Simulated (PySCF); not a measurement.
**Geometry relaxation of SiH₄O**

The run: geometry relaxation of SiH₄O. Method and program: RKS PBE0-D4/def2-TZVP, density fitting (PySCF 2.14.0).

The geometry is a transition state displaced along its imaginary mode. The reaction was set up to form Si1–H2 and Si1–O3 and to break H2–O3 (atoms counted from 1 in the order of the input); sticks are drawn by distance alone.

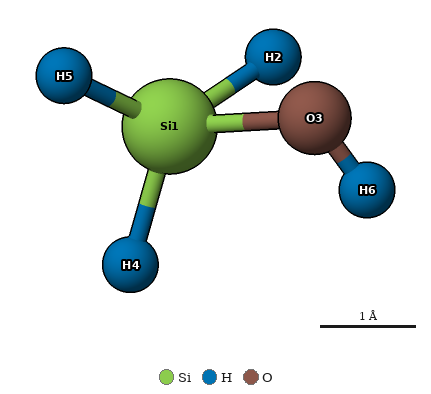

*The structure as given in the input (ball-and-stick view, seen at a tilt; atoms are numbered from 1 in the order of the input).*

Bond lengths as drawn: H–O 0.96 Å, H–Si 1.47 to 1.53 Å and O–Si 1.75 Å.

## The input
```python
import json, numpy as np
from pyscf import gto, scf, dft, mp, cc
EV, BOHR = 27.211386245988, 0.529177210903
mol = gto.M(atom="""
Si -0.372208 0.341681 -0.321471
H 0.964117 0.304570 -0.923472
O 0.938984 -0.239715 0.679711
H -1.476122 -0.710605 -0.442726
H -1.075665 1.497597 0.391506
H 1.020894 -1.193527 0.616453
""", basis="def2-tzvp", charge=0, spin=0, max_memory=7225, verbose=0)
def mean_field(mol, dm=None):
    mf = dft.RKS(mol, xc="pbe0").density_fit()
    mf.conv_tol = 1e-9; mf.grids.level = 4
    mf.kernel(dm0=dm)
    if not mf.converged: mf = mf.newton().run(mf.mo_coeff, mf.mo_occ)
    assert mf.converged
    return mf
def d4(mol):
    from pyscf.dispersion.dftd4 import DFTD4Dispersion
    real = gto.M(atom=[(mol.atom_pure_symbol(i), mol.atom_coord(i)) for i in range(6)], unit='B', charge=mol.charge, spin=None, basis='def2-svp', verbose=0)
    r = DFTD4Dispersion(real, xc="pbe0", atm=True).get_dispersion(grad=True); return r["energy"], r["gradient"]
def energy_and_gradient(mol, dm=None):
    mf = mean_field(mol, dm); e, g = d4(mol)
    return mf, (mf.e_tot + e) * EV, (mf.nuc_grad_method().kernel()[:6] + g) * EV / BOHR
out = {}
# rational-function steps on a BFGS-updated Hessian; the first Hessian (eV/A^2) comes from GFN2-xTB
H = np.load("h0.npy"); x = mol.atom_coords(unit="A").ravel(); dm = old = None; trust = 0.2; steps = []
for it in range(90):
    mol.set_geom_(x.reshape(-1, 3), unit="A"); mf, e, g = energy_and_gradient(mol, dm); g = g.ravel(); dm = mf.make_rdm1()
    print(f"relax step {it + 1}: E = {e:.6f} eV, largest force component {abs(g).max():.4f} eV/A", flush=True); steps.append([e, x.reshape(-1, 3).tolist(), (-g).reshape(-1, 3).tolist()])
    if abs(g).max() < 0.008: out['converged'] = True; break
    if old is not None:
        s, z = x - old[0], g - old[1]
        if s @ z > 1e-8: H = H + np.outer(z, z) / (s @ z) - np.outer(H @ s, H @ s) / (s @ H @ s)
        trust = max(0.03, trust / 2) if e > old[2] + 1e-4 else min(0.35, trust * 1.3)
    w, V = np.linalg.eigh(H); w = np.maximum(abs(w), 0.08); f = V.T @ g; M = np.diag(np.append(w, 0.0)); M[-1, :-1] = M[:-1, -1] = f
    dx = V @ (-f / (w - np.linalg.eigvalsh(M)[0])); big = np.linalg.norm(dx.reshape(-1, 3), axis=1).max(); dx *= min(1, trust / big)
    old = (x, g, e); x = x + dx
out.update(energy=e, forces=steps[-1][2], positions=steps[-1][1], steps=steps)
out['s2'] = mf.spin_square()[0]; out['nelec'] = mol.nelec
print(f"Total energy {out['energy']:.6f} eV, <S^2> {out['s2']:.4f}")
json.dump(out, open("out.json", "w"), default=float)
```

Run on 4 threads of Oxide Virtual Turin-like, 27 GiB of memory available, shared host.

Run as:
```bash
OMP_NUM_THREADS=4 python run.py
```

## What the program printed
```
relax step 1: E = -9984.107626 eV, largest force component 3.0215 eV/A
relax step 2: E = -9985.287231 eV, largest force component 2.6084 eV/A
relax step 3: E = -9986.062058 eV, largest force component 2.1686 eV/A
relax step 4: E = -9986.156989 eV, largest force component 2.9507 eV/A
relax step 5: E = -9985.968195 eV, largest force component 3.4324 eV/A
relax step 6: E = -9986.266555 eV, largest force component 0.5647 eV/A
relax step 7: E = -9986.216068 eV, largest force component 1.3140 eV/A
relax step 8: E = -9986.274869 eV, largest force component 0.5917 eV/A
relax step 9: E = -9986.249252 eV, largest force component 1.2492 eV/A
relax step 10: E = -9986.277118 eV, largest force component 0.5600 eV/A
relax step 11: E = -9986.273816 eV, largest force component 0.5304 eV/A
relax step 12: E = -9986.285519 eV, largest force component 0.1050 eV/A
relax step 13: E = -9986.285478 eV, largest force component 0.0640 eV/A
relax step 14: E = -9986.286338 eV, largest force component 0.0384 eV/A
relax step 15: E = -9986.286571 eV, largest force component 0.0378 eV/A
relax step 16: E = -9986.287006 eV, largest force component 0.0858 eV/A
relax step 17: E = -9986.287331 eV, largest force component 0.0635 eV/A
relax step 18: E = -9986.287521 eV, largest force component 0.0326 eV/A
relax step 19: E = -9986.287594 eV, largest force component 0.0127 eV/A
relax step 20: E = -9986.287625 eV, largest force component 0.0103 eV/A
relax step 21: E = -9986.287636 eV, largest force component 0.0038 eV/A
```

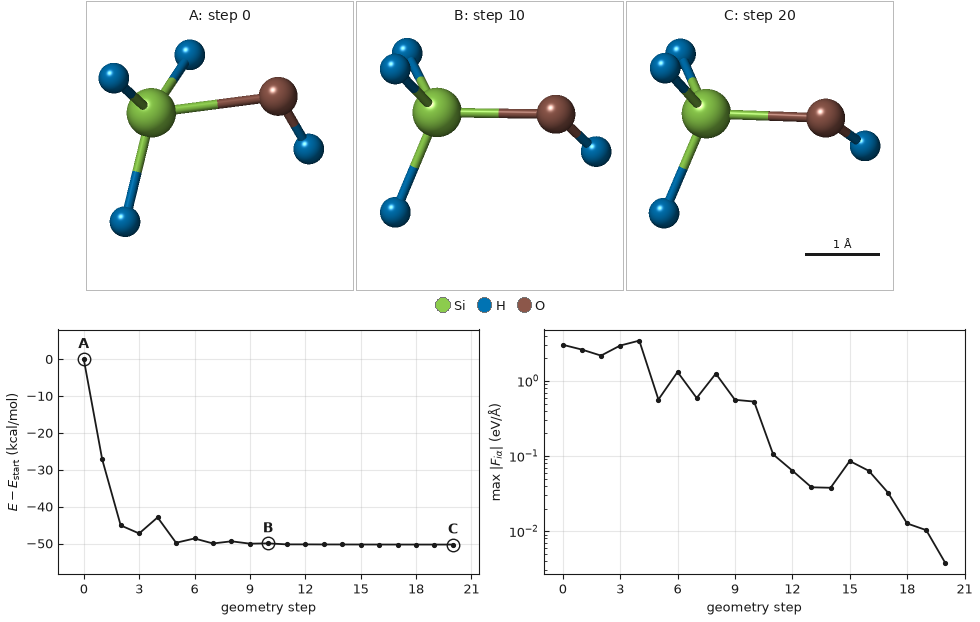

*Frames of the relaxation (ball-and-stick view, seen at a tilt) above the curves, on which the letters mark them (the first geometry is step 0 here and step 1 in the log).*

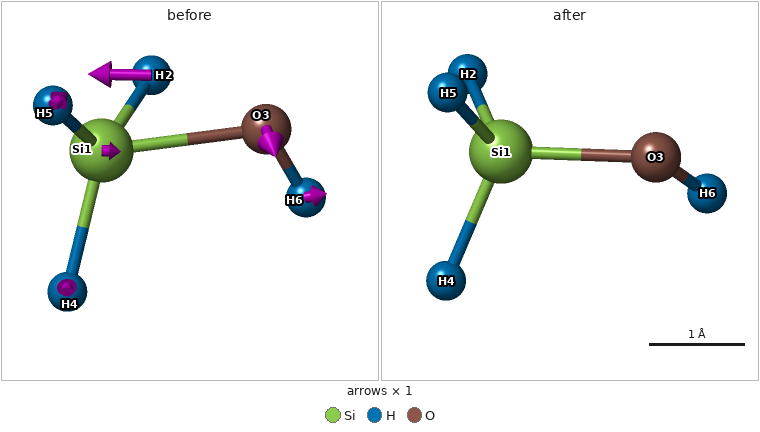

*Before (left) and after (right) the relaxation, at one scale (ball-and-stick view, seen at a tilt). The pink arrows give the displacements, at true length.*

H2 moves most after the best rigid fit: 0.68 Å. By element the largest moves are H 0.68 Å, O 0.44 Å, Si 0.21 Å. Among the contacts that change: Si1–O3 1.749 → 1.648 Å, Si1–H5 1.529 → 1.481 Å, Si1–H4 1.530 → 1.489 Å, Si1–H2 1.466 → 1.489 Å. Among the angles that change: H2–Si1–O3 62.8° → 111.7°, H2–Si1–H4 127.4° → 107.9°, H2–Si1–H5 129.0° → 109.8°. Over 20 geometry steps the energy falls by 50.3 kcal/mol. The largest force component goes from 3 to 0.0038 eV/Å. (Atoms are counted from 1 in the order of the input.)

```
Total energy -9986.287636 eV, <S^2> 0.0000
```

## Trajectory as extended XYZ (Å, eV, eV/Å), 21 frames, from step=1 to step=21
```
6
Properties=species:S:1:pos:R:3:forces:R:3 step=1 energy=-9984.10763
Si   -0.3722    0.3417   -0.3215    0.6374  -0.7086   1.8351
H     0.9641    0.3046   -0.9235   -0.6376   1.2702  -3.0215
O     0.9390   -0.2397    0.6797   -1.1727  -0.5523   1.8951
H    -1.4761   -0.7106   -0.4427    0.5686   0.3818  -0.3552
H    -1.0757    1.4976    0.3915    0.5299  -0.2857  -0.5922
H     1.0209   -1.1935    0.6165    0.0739  -0.1058   0.2381
6
Properties=species:S:1:pos:R:3:forces:R:3 step=2 energy=-9985.28723
Si   -0.3205    0.2886   -0.2112    0.1526   0.1815  -0.4929
H     0.8807    0.3742   -1.0914   -1.2135   0.9230  -1.9383
O     0.8248   -0.2560    0.7943    0.4131  -2.0457   2.6084
H    -1.4204   -0.7088   -0.4817    0.3066   0.2014  -0.2181
H    -1.0013    1.4949    0.3661    0.3162  -0.0790  -0.3186
H     1.0367   -1.1930    0.6236    0.0256   0.8187   0.3595
6
Properties=species:S:1:pos:R:3:forces:R:3 step=3 energy=-9986.06206
Si   -0.2570    0.2490   -0.1354    0.2250   0.5769  -1.3971
H     0.7465    0.4346   -1.2765   -0.8190   0.1382   0.1068
O     0.7345   -0.3239    1.0285    0.3661  -2.1686   0.0633
H    -1.3619   -0.6681   -0.5850    0.2723   0.0038   0.1937
H    -0.9106    1.5248    0.2665    0.2218  -0.0942   0.1024
H     1.0489   -1.2165    0.7020   -0.2668   1.5439   0.9314
6
Properties=species:S:1:pos:R:3:forces:R:3 step=4 energy=-9986.15699
Si   -0.2151    0.2477   -0.1905    0.6570   0.3378  -1.1133
H     0.6864    0.4263   -1.4149   -0.5128   0.0444   0.4392
O     0.7306   -0.3575    1.0011   -0.8431   2.9257   0.3465
H    -1.3273   -0.6298   -0.6043   -0.1459  -0.2651   0.1027
H    -0.8011    1.5582    0.1931    0.1785  -0.0914   0.1796
H     0.9263   -1.2450    1.0157    0.6655  -2.9507   0.0452
6
Properties=species:S:1:pos:R:3:forces:R:3 step=5 energy=-9985.96819
Si   -0.1865    0.2229   -0.3532   -0.1901  -0.7989   3.4324
H     0.7432    0.4634   -1.3670    1.2921   0.0884  -1.4535
O     0.5590   -0.2913    1.1164    0.1187  -1.3110  -0.7573
H    -1.2513   -0.7098   -0.7562   -0.0943  -0.2174  -0.2033
H    -0.7864    1.5217    0.0116   -0.0905   0.0672   0.0393
H     0.9203   -1.2061    1.3486   -1.0353   2.1723  -1.0577
6
Properties=species:S:1:pos:R:3:forces:R:3 step=6 energy=-9986.26656
Si   -0.1950    0.2373   -0.2766    0.1598  -0.4017   0.5647
H     0.7104    0.4559   -1.4178    0.1542   0.0076  -0.2201
O     0.6216   -0.2877    1.0681   -0.0689  -0.1375  -0.1316
H    -1.2624   -0.7172   -0.6912    0.0385   0.0098   0.0090
H    -0.7845    1.5127    0.1437   -0.1485   0.2493  -0.0106
H     0.9080   -1.1996    1.1741   -0.1351   0.2730  -0.2111
6
Properties=species:S:1:pos:R:3:forces:R:3 step=7 energy=-9986.21607
Si   -0.1835    0.2034   -0.2587   -0.0874   1.3140   0.1801
H     0.7287    0.3231   -1.4347   -0.0575  -0.1754   0.0549
O     0.6281   -0.2564    1.1061   -0.2429   0.5675  -0.1773
H    -1.2843   -0.7309   -0.5464   -0.1678  -0.1967  -0.1200
H    -0.7729    1.6322   -0.0495    0.4505  -1.1196   0.0448
H     0.8820   -1.1685    1.1849    0.1043  -0.3892   0.0171
6
Properties=species:S:1:pos:R:3:forces:R:3 step=8 energy=-9986.27487
Si   -0.1895    0.2234   -0.2586   -0.0415   0.5917  -0.0769
H     0.7025    0.3499   -1.4545   -0.0869  -0.0556   0.1220
O     0.6326   -0.2550    1.0805    0.0524   0.0691   0.1339
H    -1.2776   -0.7254   -0.5757   -0.1341  -0.1190  -0.0769
H    -0.7713    1.5808    0.0519    0.1939  -0.4340  -0.0649
H     0.9008   -1.1692    1.1582    0.0155  -0.0517  -0.0371
6
Properties=species:S:1:pos:R:3:forces:R:3 step=9 energy=-9986.24925
Si   -0.1643    0.2520   -0.2551   -0.4215  -0.5145   0.7080
H     0.7678    0.3775   -1.3709    0.3877   0.1153  -0.3480
O     0.5935   -0.2929    1.1332   -0.6627   1.2492  -0.6339
H    -1.2553   -0.6871   -0.7168    0.2749   0.1635   0.2011
H    -0.7840    1.5565    0.0725    0.1049   0.0196   0.0323
H     0.8378   -1.1999    1.1395    0.3171  -1.0327   0.0410
6
Properties=species:S:1:pos:R:3:forces:R:3 step=10 energy=-9986.27712
Si   -0.1860    0.2402   -0.2574   -0.0591  -0.3466   0.4039
H     0.7315    0.3937   -1.3993    0.1790   0.0193  -0.2081
O     0.6097   -0.2679    1.1089   -0.3495   0.5600  -0.3238
H    -1.2606   -0.7244   -0.6531    0.1094   0.0743   0.0473
H    -0.7868    1.5411    0.0747   -0.0554   0.1643   0.0522
H     0.8870   -1.1750    1.1297    0.1753  -0.4704   0.0284
6
Properties=species:S:1:pos:R:3:forces:R:3 step=11 energy=-9986.27382
Si   -0.1911    0.2354   -0.2461   -0.2086   0.2453  -0.5304
H     0.6962    0.3261   -1.4575   -0.1054   0.0512   0.2484
O     0.6262   -0.2511    1.0849    0.2358  -0.4342   0.3296
H    -1.2928   -0.7030   -0.6174    0.0372   0.0272   0.1100
H    -0.7671    1.5791    0.0806    0.1604  -0.2618  -0.0705
H     0.9181   -1.1674    1.1564   -0.1199   0.3727  -0.0871
6
Properties=species:S:1:pos:R:3:forces:R:3 step=12 energy=-9986.28552
Si   -0.1950    0.2400   -0.2534   -0.0479   0.0591  -0.0034
H     0.7057    0.3660   -1.4325   -0.0014   0.0019   0.0122
O     0.6110   -0.2664    1.0892    0.0709  -0.0952   0.0684
H    -1.2842   -0.7093   -0.6065   -0.0356  -0.0043  -0.0299
H    -0.7659    1.5683    0.0858    0.0383  -0.0658  -0.0255
H     0.9157   -1.1755    1.1182   -0.0245   0.1050  -0.0217
6
Properties=species:S:1:pos:R:3:forces:R:3 step=13 energy=-9986.28548
Si   -0.1996    0.2334   -0.2523    0.0442   0.0004   0.0021
H     0.7071    0.3750   -1.4248    0.0024  -0.0179   0.0068
O     0.6153   -0.2480    1.0991   -0.0545  -0.0640  -0.0567
H    -1.2792   -0.7241   -0.6239    0.0216  -0.0061   0.0316
H    -0.7845    1.5493    0.0781   -0.0302   0.0545   0.0091
H     0.9268   -1.1538    1.1267    0.0160   0.0337   0.0070
6
Properties=species:S:1:pos:R:3:forces:R:3 step=14 energy=-9986.28634
Si   -0.1972    0.2430   -0.2508   -0.0169  -0.0384   0.0154
H     0.7078    0.3641   -1.4258    0.0085   0.0005  -0.0072
O     0.6078   -0.2669    1.0943   -0.0135  -0.0081  -0.0057
H    -1.2941   -0.6988   -0.6124    0.0087   0.0187   0.0000
H    -0.7585    1.5703    0.0857    0.0006   0.0126   0.0001
H     0.9159   -1.1735    1.1113    0.0124   0.0153  -0.0025
6
Properties=species:S:1:pos:R:3:forces:R:3 step=15 energy=-9986.28657
Si   -0.1983    0.2455   -0.2499   -0.0067   0.0044   0.0262
H     0.7061    0.3562   -1.4270    0.0014  -0.0006  -0.0010
O     0.6039   -0.2710    1.0942    0.0019  -0.0337  -0.0035
H    -1.3051   -0.6843   -0.6069   -0.0088   0.0060  -0.0100
H    -0.7446    1.5804    0.0887    0.0090  -0.0133  -0.0103
H     0.9166   -1.1766    1.1049    0.0033   0.0378  -0.0012
6
Properties=species:S:1:pos:R:3:forces:R:3 step=16 energy=-9986.28701
Si   -0.2003    0.2510   -0.2451   -0.0166   0.0321   0.0020
H     0.7043    0.3434   -1.4242   -0.0061  -0.0073   0.0001
O     0.5944   -0.2867    1.0942    0.0307  -0.0839   0.0154
H    -1.3323   -0.6490   -0.6006   -0.0005   0.0078  -0.0103
H    -0.7128    1.5997    0.0961    0.0134  -0.0340  -0.0055
H     0.9213   -1.1884    1.0874   -0.0207   0.0858  -0.0013
6
Properties=species:S:1:pos:R:3:forces:R:3 step=17 energy=-9986.28733
Si   -0.2009    0.2543   -0.2413    0.0100   0.0316  -0.0017
H     0.7039    0.3256   -1.4231   -0.0141  -0.0009   0.0156
O     0.5874   -0.2971    1.0972    0.0106  -0.0633  -0.0105
H    -1.3510   -0.6212   -0.5976   -0.0059  -0.0024  -0.0025
H    -0.6871    1.6119    0.1014    0.0136  -0.0283  -0.0068
H     0.9235   -1.1949    1.0760   -0.0138   0.0635   0.0064
6
Properties=species:S:1:pos:R:3:forces:R:3 step=18 energy=-9986.28752
Si   -0.2002    0.2553   -0.2377    0.0032   0.0124  -0.0139
H     0.7048    0.3204   -1.4185   -0.0023  -0.0043   0.0025
O     0.5824   -0.3078    1.0988   -0.0004  -0.0326  -0.0040
H    -1.3617   -0.6036   -0.5987    0.0020  -0.0042   0.0044
H    -0.6700    1.6162    0.1073    0.0015   0.0014   0.0060
H     0.9271   -1.2013    1.0690   -0.0035   0.0274   0.0054
6
Properties=species:S:1:pos:R:3:forces:R:3 step=19 energy=-9986.28759
Si   -0.1991    0.2571   -0.2357   -0.0035  -0.0031  -0.0001
H     0.7052    0.3119   -1.4177   -0.0032  -0.0014   0.0034
O     0.5788   -0.3159    1.0997   -0.0086  -0.0042  -0.0107
H    -1.3709   -0.5898   -0.5954    0.0127   0.0089   0.0061
H    -0.6526    1.6229    0.1129    0.0011  -0.0052  -0.0004
H     0.9272   -1.2072    1.0647    0.0019   0.0049   0.0023
6
Properties=species:S:1:pos:R:3:forces:R:3 step=20 energy=-9986.28763
Si   -0.1982    0.2573   -0.2332    0.0086  -0.0103   0.0012
H     0.7052    0.3077   -1.4158    0.0005   0.0005   0.0014
O     0.5768   -0.3208    1.1013   -0.0011  -0.0022  -0.0036
H    -1.3736   -0.5830   -0.5926   -0.0036   0.0001   0.0003
H    -0.6439    1.6242    0.1175   -0.0045   0.0095   0.0009
H     0.9309   -1.2098    1.0628    0.0004   0.0022   0.0003
6
Properties=species:S:1:pos:R:3:forces:R:3 step=21 energy=-9986.28764
Si   -0.1975    0.2573   -0.2315   -0.0007   0.0011  -0.0007
H     0.7060    0.3048   -1.4141    0.0001  -0.0006   0.0000
O     0.5760   -0.3244    1.1022    0.0011  -0.0038   0.0009
H    -1.3771   -0.5775   -0.5907    0.0009   0.0005   0.0005
H    -0.6382    1.6264    0.1195    0.0000  -0.0008   0.0001
H     0.9320   -1.2125    1.0615   -0.0011   0.0034  -0.0003
```

## Key numbers

- outcome: converged
- total energy: −9986.2876 eV
- largest force (length of the vector) at the end: 0.004 eV/Å
- wall time: 57 s (CPU time 3.4 min)
- peak memory: 0.9 GiB
